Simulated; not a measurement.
# Run report: LiCl, Wannier-function calculation

System: LiCl (P6₃/mmc, 4 atoms in the cell).
Method: maximally localised Wannier functions of HSE06 bands, plane waves, PAW, no spin polarisation (unnamed code).

The structure was built on a prototype by a generator. The geometry comes from this level: r2SCAN. It belongs to a series of runs on one base structure; here: cation s and anion p, disentangled.

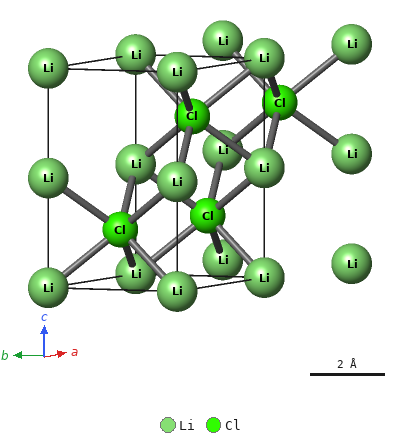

Fig. 1: The structure as given in the input (ball-and-stick view of the cell of the calculation, repeated 2 × 1 × 1, seen at an oblique angle).

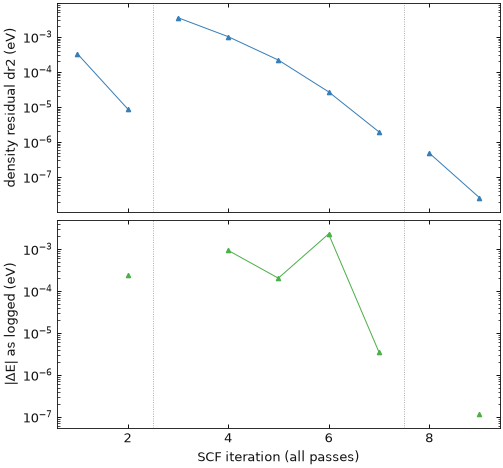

Fig. 2: Convergence of the self-consistent field: density residual dr2 and size of the energy change against the SCF iteration. The run starts with a semilocal functional; after that each stretch between dotted lines is one SCF of the hybrid functional between two exact rebuilds of the exchange operator by the outer loop. Early passes are stopped at a loose threshold. The passes take 2, 5 and 2 iterations.

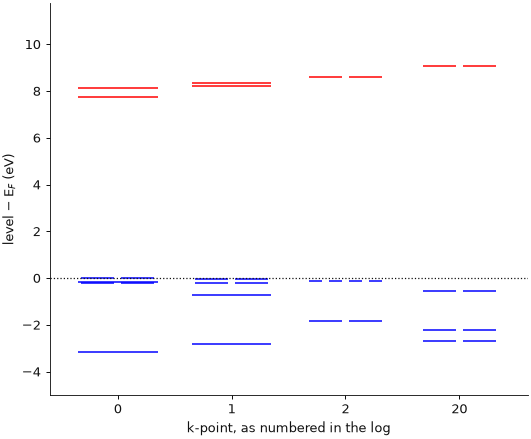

Fig. 3: Kohn–Sham levels near the Fermi level (dotted) at the few k-points that the log prints; levels within 0.02 eV of each other stand side by side. Among these points the highest filled and lowest empty levels are 7.75 eV apart, which is the gap on the mesh.

These pictures come from the run below.

The input:
```yaml
crystal:
  lattice:
    - [3.5749486091, 0.0, 0.0]
    - [-1.7874743045, 3.0959963127, 0.0]
    - [0.0, 0.0, 6.0240820259]
  atoms:
    - { symbol: Li, position: [0.0, 0.0, 0.0] }
    - { symbol: Li, position: [0.0, 0.0, 0.5] }
    - { symbol: Cl, position: [0.3333333333, 0.6666666667, 0.25] }
    - { symbol: Cl, position: [0.6666666667, 0.3333333333, 0.75] }
kpoints:
  mp_grid: { grid: [6, 6, 4] }
  band_path:
    path:
      - [0.0, 0.0, 0.0]
      - [0.5, 0.0, 0.0]
      - [0.3333333333, 0.3333333333, 0.0]
      - [0.0, 0.0, 0.5]
      - [0.5, 0.0, 0.5]
      - [0.3333333333, 0.3333333333, 0.5]
      - [-0.067708, 0.0, 0.0]
    npoints: 1
hamiltonian:
  xc: hse06
scf:
  occupations: { method: fixed }
  n_extra_bands: 8
output:
  forces: false
  stress: false
  eigenvalues: true
  wannier:
    kmesh: [6, 6, 4]
    projections: [{ species: Li, l: s, shell: 2 }, { species: Cl, l: p, shell: 3 }]
    minimise: true
    write_hr: true
    conv_tol: 1.0e-08
    max_iter: 3000
    disentanglement: { window: [-9.11, 20.65], frozen_window: [-6.11, 9.45] }
```

File wannier.win:
```
! dft wannier90 interface
! projections by site (counted from 0) and shell: 0 2S, 1 2S, 2 3P, 3 3P
! states of the run's bands (counted from 1): 1-28
num_bands = 28
num_wann  = 8
num_iter  = 2000
conv_tol = 1e-8
conv_window = 5
dis_win_min = -9.11
dis_win_max = 20.65
dis_froz_min = -6.11
dis_froz_max = 9.45
dis_num_iter = 10000
guiding_centres = true
write_hr = true

begin unit_cell_cart
Ang
        3.574948609097434   -2.886726741746511e-11                      0.0
       -1.787474304523717        3.095996312716656                      0.0
                      0.0                      0.0             6.0240820259
end unit_cell_cart

begin atoms_frac
Li                       0.0                      0.0                      0.0
Li                       0.0                      0.0                      0.5
Cl        0.3333333333333333       0.6666666666666667                     0.25
Cl        0.6666666666666667       0.3333333333333333                     0.75
end atoms_frac

mp_grid = 6 6 4
```

Run as:
```bash
dft run input.yaml --threads 4 --pin off --max-ram 3686MiB --backend cpu --events-out ev --progress --plain --runs-dir out
```

The program's output:
```
scf.n_extra_bands = 8 over 10 filled bands (N_el = 20.0): the run solves 18 bands
Engine: dft, aarch64-unknown-linux-gnu
Pseudopotentials: kind: paw
Pseudopotential: Li, paw, valence charge 3, recommended cutoff 420 eV (normal), Li.paw
Pseudopotential: Cl, paw, valence charge 7, recommended cutoff 420 eV (normal), Cl.paw
Functional definition: HSE06
  parameter a = 0.25
  parameter omega = 0.11/bohr
  exchange = pbe_x - a*pbe_x_sr(omega) + a*exact_x_sr(omega)
  correlation = pbe_c
davidson cushion auto → on  (no smearing: the cushion is to keep the highest requested band from converging to the state above it; pin scf.eigensolver.cushion to override)
Crystal: 4 atoms, lattice volume = 66.675 Å³
Basis set: ecut = 420 eV, 1287 PW (Γ)
Bands: 18, of which v1, the nominal top of the filled ones, is band 10 counted from 1 (9 counted from 0)
Symmetry: 24 space group operations
Space group: P63/mmc (ITA 194), of the structure as read, at distance tolerance 4.1e-5 Å
k-points: 21 of 144
Non-local potential: Li, projectors of the file, l = 0: 3, l = 1: 2, l = 2: 1
Non-local potential: Cl, projectors of the file, l = 0: 2, l = 1: 2, l = 2: 2
PAW form: soft (Blöchl's): semilocal exchange-correlation on the pseudo side does not see the compensation charge
PAW frozen core: Cl, regenerated for the run's functional, and the local potential with it (the file was generated under x = pbe(κ = 0.804, μ = 0.2195149727645171), c = pbe(β = 0.06672455060314922))
PAW one-centre angular grid: Li, 110 points (default); XC on 96 Gauss nodes
PAW one-centre angular grid: Cl, 110 points (default); XC on 64 Gauss nodes
Initial density: superposition of atomic densities (neutral atoms: chi_scale 0, normalization atom), corrected by the library's trained network
Initial wavefunctions: pseudopotential atomic-orbital guess
Functional: x = pbe(κ = 0.804, μ = 0.2195149727645171), c = pbe(β = 0.06672455060314922), warm-up for x = pbe(κ = 0.804, μ = 0.2195149727645171) + 0.25 (exact − pbe) at short range (hse, ω = 0.20786987370883472 Å⁻¹), c = pbe(β = 0.06672455060314922); HSE06 as pw.x's `hse` composes it (authors' and Libxc's form: `xc: wpbeh`)
SCF iter   1: F=—  HF=-2575.601092 eV  |F-HF|=—  |Δ(HF+E_count)|=         —  Δρ=7.14e-4  dr2=3.34e-4  ethr=1.77e-3  ⟨swp⟩=2.3  Hψ=2800  notcnv=0
preconditioner: auto → none  [insulator: Δε(μ)=6.346 eV  Ē_g=14.194 eV  n_scr=10 (ndim 8)  ℏωp=18.2 eV  f_vac=0.000]
iter 2 solved again at ethr=4.47e-8 eV; its pass at ethr=1.67e-6 eV (dr2=8.93e-6 eV) is discarded
SCF iter   2: F=-2575.600833 eV  HF=-2575.600850 eV  |F-HF|=1.64e-5  |Δ(HF+E_count)|=   2.42e-4  Δρ=2.06e-4  dr2=8.93e-6  ethr=4.47e-8  ⟨swp⟩=2.6  Hψ=2138  notcnv=0
SCF 1 stopped early in 2 iterations: F = -2575.600833 eV  dr2 = 8.93e-6
  greatest PAW one-centre occupation: 1.000 electrons in one spin orbital (limit 2), on the Li atom at site 1 (counted from 0), in its partial waves of l = 0
Initial density: handed on by an earlier stage of this run
Initial wavefunctions: those handed on with the density
Functional: x = pbe(κ = 0.804, μ = 0.2195149727645171) + 0.25 (exact − pbe) at short range (hse, ω = 0.20786987370883472 Å⁻¹), c = pbe(β = 0.06672455060314922); HSE06 as pw.x's `hse` composes it (authors' and Libxc's form: `xc: wpbeh`)
Exchange kernel: α = 0.2500, screened, ω = 0.2079 Å⁻¹, Wigner–Seitz truncation, v(0) = 1046.1985 eV·Å³, q-mesh 6×6×4, nearest image of the exchange supercell L = 21.45 Å, pair-density grid 18×18×30, without the augmentation charges, whose exchange is taken in its separable form by FFT convolution over the k-point mesh (sized by the pseudopotential files, 24×24×45 at the most), smooth part of the exact exchange by density-matrix convolution
Frozen-core exchange: fock
SCF iter   1: F=—  HF=-2577.315423 eV  |F-HF|=—  |Δ(HF+E_count)|=         —  Δρ=3.06e-3  dr2=3.55e-3  ethr=4.46e-7  ⟨swp⟩=7.1  Hψ=2063  notcnv=0
preconditioner: auto → none  [insulator: Δε(μ)=7.721 eV  Ē_g=16.116 eV  n_scr=10 (ndim 8)  ℏωp=18.2 eV  f_vac=0.000]
SCF iter   2: F=—  HF=-2577.314486 eV  |F-HF|=—  |Δ(HF+E_count)|=   9.36e-4  Δρ=1.42e-3  dr2=1.02e-3  ethr=4.46e-7  ⟨swp⟩=3.6  Hψ=1235  notcnv=0
SCF iter   3: F=—  HF=-2577.314283 eV  |F-HF|=—  |Δ(HF+E_count)|=   2.03e-4  Δρ=3.71e-5  dr2=2.19e-4  ethr=4.46e-7  ⟨swp⟩=3.0  Hψ=1218  notcnv=0
SCF iter   4: F=—  HF=-2577.316586 eV  |F-HF|=—  |Δ(HF+E_count)|=   2.30e-3  Δρ=2.19e-4  dr2=2.71e-5  ethr=5.75e-9  ⟨swp⟩=5.3  Hψ=1703  notcnv=0
SCF iter   5: F=-2577.316583 eV  HF=-2577.316583 eV  |F-HF|=6.43e-8  |Δ(HF+E_count)|=   3.54e-6  Δρ=3.46e-5  dr2=1.96e-6  ethr=5.75e-9  ⟨swp⟩=4.0  Hψ=1351  notcnv=0
SCF 2 stopped early in 5 iterations: F = -2577.316583 eV  dr2 = 1.96e-6
  greatest PAW one-centre occupation: 0.999 electrons in one spin orbital (limit 2), on the Li atom at site 1 (counted from 0), in its partial waves of l = 0
hybrid outer 1: dexx = +2.468e-3 eV, tail = 8.54e-6 eV
Exchange kernel: α = 0.2500, screened, ω = 0.2079 Å⁻¹, Wigner–Seitz truncation, v(0) = 1046.1985 eV·Å³, q-mesh 6×6×4, nearest image of the exchange supercell L = 21.45 Å, pair-density grid 18×18×30, without the augmentation charges, whose exchange is taken in its separable form by FFT convolution over the k-point mesh (sized by the pseudopotential files, 24×24×45 at the most), smooth part of the exact exchange by density-matrix convolution
Frozen-core exchange: fock
SCF iter   1: F=—  HF=-2577.316625 eV  |F-HF|=—  |Δ(HF+E_count)|=         —  Δρ=2.63e-5  dr2=4.88e-7  ethr=2.14e-7  ⟨swp⟩=2.2  Hψ=849  notcnv=0
preconditioner: auto → none  [insulator: Δε(μ)=7.752 eV  Ē_g=16.121 eV  n_scr=10 (ndim 8)  ℏωp=18.2 eV  f_vac=0.000]
iter 2 solved again at ethr=3.26e-11 eV; its pass at ethr=2.19e-9 eV (dr2=6.52e-9 eV) is discarded
SCF iter   2: F=-2577.316625 eV  HF=-2577.316625 eV  |F-HF|=5.26e-10  |Δ(HF+E_count)|=   1.17e-7  Δρ=6.42e-6  dr2=2.59e-8  ethr=3.26e-11  ⟨swp⟩=2.9  Hψ=2120  notcnv=0
SCF 3 converged in 2 iterations: F = -2577.316625 eV  dr2 = 2.59e-8
hybrid outer 2: dexx = +1.600e-7 eV, tail = 5.73e-8 eV, Δε = 8.82e-4 eV (about 8.67e-5 eV left of the loop's levels)
NSCF: frozen V_eff on 7 k-points
NSCF: frozen V_eff on 25 k-points
the Wannier pass solved 25 of the 144 points of its mesh, and has the states at the others by symmetry: states obtained by the crystal's operations at points that were solved too leave a residual of 2.63e-13 eV (read by the count's bands and the next), within 5.56e-6 eV
NSCF: frozen V_eff on 25 k-points
the Wannier pass solved 25 of the 144 points of its mesh, and has the states at the others by symmetry: states obtained by the crystal's operations at points that were solved too leave a residual of 4.99e-13 eV (read by the count's bands and the next), within 5.56e-6 eV
NSCF: frozen V_eff on 25 k-points
the Wannier pass solved 25 of the 144 points of its mesh, and has the states at the others by symmetry: states obtained by the crystal's operations at points that were solved too leave a residual of 2.42e-13 eV (read by the count's bands and the next), within 5.56e-6 eV
hybrid SCF converged: 2 outer / 7 inner (+2 warm-up), last move |dexx| = 1.60e-7 eV, tail = 5.73e-8 eV
Stability not checked: this state was not tested for a lower state beside it, because the functional holds exact exchange (a hybrid, or Hartree-Fock), whose exchange loop this test does not read (fock_operator; see scf.lower_state_search)
Free energy (F): -2577.316625 eV
Frozen-core exchange: fock
Harris-Foulkes:  -2577.316625 eV  (|F-HF|=5.26e-10)
Internal energy: -2577.316625 eV  (E = F + TS)
E sigma→0 (E₀):  -2577.316625 eV
Fermi energy:    0.893411 eV
--- Per-component energies (eV) ---
  E_band       = -241.241777
  E_kinetic    = 367.675082
  E_local      = -646.305981  (includes V_loc(G=0)·N_el)
  E_nonlocal   = -9.789782
  E_hartree    = 188.664111
  E_xc         = -191.142215
  E_vxc        = -219.019451  (∫ρ·V_xc dr)
  E_exx        = -53.708197  (= α·E_x^exact, valence–valence)
  E_paw        = -1355.108046  (= ΣΔE_a)
  E_vpaw       = -3.715456  (= ΣTr[D̂ρ^β])
  E_aug_tail   = 0.000203  (compensation charges beyond the density's cutoff)
  E_ewald      = -877.379501
  E_core_change = -0.222300  (= ΣΔE_core)
  E_smearing   = -0.000000  (= −TS)
  E_closure    = -0.000000  (closes the sum)
  Σ components = -2577.316625   (vs F -2577.316625, Δ=4.55e-13)
--- Band table (eV; the first three rows and the last of 21) ---
  k-point 0: bands = ["-45.4278", "-45.4200", "-13.8633", "-13.2864", "-2.2754", "0.6622", "0.6622", "0.7103", "0.8934", "0.8934", "8.6451", "9.0346", "12.6903", "12.6903", "13.5430", "14.9692", "14.9692", "15.0382"]
  k-point 1: bands = ["-45.4267", "-45.4212", "-13.7862", "-13.3793", "-1.9113", "0.1592", "0.6966", "0.6966", "0.8602", "0.8602", "9.1211", "9.2155", "12.6580", "12.6580", "13.0417", "13.6453", "13.6453", "14.5622"]
  k-point 2: bands = ["-45.4239", "-45.4239", "-13.5906", "-13.5906", "-0.9603", "-0.9603", "0.7790", "0.7790", "0.7790", "0.7790", "9.5108", "9.5108", "12.8779", "12.8779", "12.8779", "12.8779", "13.2137", "13.2137"]
  k-point 20: bands = ["-45.4211", "-45.4211", "-13.0090", "-13.0090", "-1.7912", "-1.7912", "-1.3082", "-1.3082", "0.3426", "0.3426", "9.9454", "9.9454", "12.7252", "12.7252", "13.2246", "13.2246", "13.9742", "13.9742"]
Wannier search: line search 1 of at most 3000: gauge-dependent spread (as the search counts it) 0.5988513 Å², largest recent change 5.0e-1 Å² and fall left 9.8e-4 Å² against conv_tol 1.0e-8 Å², 0 stops escaped
WARN: [file] 32 periodic images of 32 elements of H(R) lie 4.88e-4 to 1.95e-3 Å beyond their element's nearest image, near the 9.77e-4 Å window within which an element is shared among its images; whether they share it moves the interpolated H(k) by 1.7e-2 eV (Frobenius norm, root mean square over the Brillouin zone); at the model's own mesh points H(k) does not change
```

File wannier.spreads.toml:
```
omega_i_ang2 = 14.250257073630024
omega_d_ang2 = 0.1492725897431677
omega_od_ang2 = 0.44619288839029525
omega_total_ang2 = 14.845722551763487
least_projectability = -2.4886610444598757e-16
b_vectors_match_mmn = true
n_iter = 9
converged = true
rejected_fitted_steps = 0
dis_converged = true
dis_n_iter = 52
dis_n_moved = 2
dis_level_miss = 0.015025665372143879

[[wannier]]
r = [0.0000000000140802982901174, 1.9712278298534422, 1.5060205064732881]
spread = 1.3228853082785195

[[wannier]]
r = [1.7874743045595793, 1.1247684828351583, 4.518061519424968]
spread = 1.3228853082816023

[[wannier]]
r = [1.7874743045552541, 0.9407667127188689, 4.518061519423875]
spread = 1.3231008633520958

[[wannier]]
r = [0.00000000001838234055866781, 2.155229599969172, 1.5060205064744154]
spread = 1.3231008633547683

[[wannier]]
r = [0.000000000016435599932591417, 2.0639852264000123, 1.506020506476937]
spread = 1.3420001700704214

[[wannier]]
r = [1.7874743045570742, 1.0320110862886531, 4.518061519428871]
spread = 1.3420001700723994

[[wannier]]
r = [-0.000000000016232768648924154, -2.063768533846089, 1.5060205065321768]
spread = 3.4348749341760945

[[wannier]]
r = [1.7874743045375012, -1.032227778870218, 4.518061519468787]
spread = 3.4348749341779765

[[curvature_check]]
after_line_search = 9
omega_tilde_before_ang2 = 0.595465478133463
krylov_steps = 26
lowest_ritz_value_ang2 = -1.8643166950902552e-6
residual_ang2 = 1.2170871700307994e-17
settled = true
first_negative_step = 7
curvature_along_ang2 = -1.8643166950902566e-6
angle_rad = 0.0
omega_tilde_lowest_ang2 = 0.595465478133463
outcome = "no-descent"
```

Results in brief:

| quantity | value |
| --- | --- |
| outcome | converged |
| space group (tolerance 0.01 Å) | P6₃/mmc (194) |
| electrons treated | 20 |
| free energy | −2577.3166 eV |
| total spread of the Wannier functions | 14.846 Å² |
| Fermi energy | 0.893 eV |
| gap on the k-point mesh | 7.75 eV |
| hardware | 4 threads of Arm Neoverse V1, 24 GiB of memory available, shared host |
| wall time | 3.8 min (CPU time 14 min) |
| peak memory | 1.4 GiB |
